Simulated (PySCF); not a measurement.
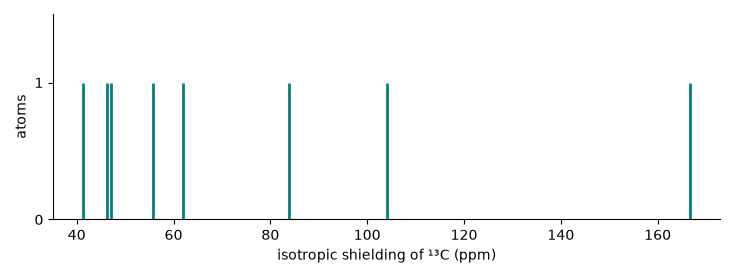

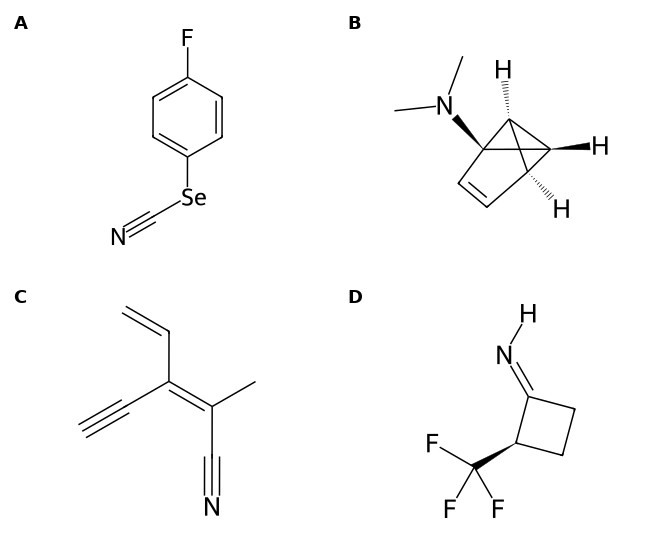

The sticks are computed shieldings of one of the molecules, for one fixed geometry (PBE0-D3(BJ)/def2-SVP) without averaging over rotations. Low shielding means a high chemical shift. Method: GIAO PBE0/pcSseg-1 NMR shielding, non-relativistic, IEF-PCM acetone (PySCF 2.14.0).

Question: Match the spectrum to a structure.

Answer: C, `C#C/C(C=C)=C(/C)C#N`. Its 8 C atoms give lines at 41.4, 46.3, 47.1, 55.7, 62.0, 83.8, 104.0, 166.6 ppm.

Timing: 4 timed runs behind this (PBE0/pcSseg-1 NMR shielding; inputs of 14 to 20 atoms) took 70 s to 1.8 min of wall time each, on one thread (processor not recorded).
